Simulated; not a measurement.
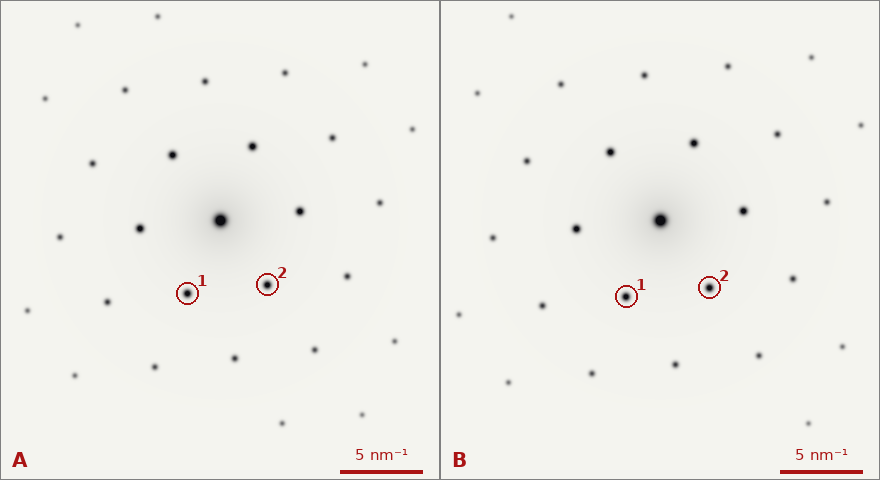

Kinematic electron diffraction patterns (120 kV, B = 0.5 Å², same scale) along [111] of the run's own cell, for the start and the end of one relaxation of Mg2Se3 with DFT PBE, scalar-relativistic, plane waves, PAW. k mesh 12×12×12. The start is a generated model structure, and the relaxation ends in the nearest stationary point of its symmetry, not necessarily the ground state. Spot 1 is -1 0 1 and spot 2 is 0 -1 1 in both.

Start structure:

```yaml
crystal:
  lattice:
    - [1.94045, 1.12032, 8.99497]
    - [-1.94045, 1.12032, 8.99497]
    - [0.00000, -2.24064, 8.99497]
  atoms:
    - { symbol: Mg, position: [0.40000, 0.40000, 0.40000] }
    - { symbol: Mg, position: [0.60000, 0.60000, 0.60000] }
    - { symbol: Se, position: [0.00000, 0.00000, 0.00000] }
    - { symbol: Se, position: [0.20950, 0.20950, 0.20950] }
    - { symbol: Se, position: [0.79050, 0.79050, 0.79050] }
```

Question: Which pattern belongs to the start structure, and which to the relaxed one?

Answer: B is the start: its cell gives d(1) = 1.940 Å, d(2) = 1.940 Å and an angle of 60.0°. A is the relaxed structure, with d(1) = 2.027 Å (+4.4 %), d(2) = 2.027 Å (+4.4 %) and 60.0°.

Question: What did the relaxation do to the structure and the energy?

Answer: The volume changed by -4.0 % to 22.53 Å³ an atom; with the mean shift removed, the atoms moved by up to 0.08 Å relative to the cell; the space group stayed R-3m (No. 166); the free energy fell by 32 meV an atom. Relaxed cell: a = 8.255 Å, b = 8.255 Å, c = 8.255 Å, α = 28.42°, β = 28.42°, γ = 28.42°.

Timing: the PBE cell relaxation behind this (5 atoms in its input) took 15 min of wall time on one thread of Arm Neoverse V1, with a peak memory of 0.83 GiB. Command: `dft run input.yaml --threads 1 --pin off --max-ram 2560MiB --backend cpu --events-out ev --progress --plain --runs-dir out`. The host was shared, so the time is rough. The program was a development build.
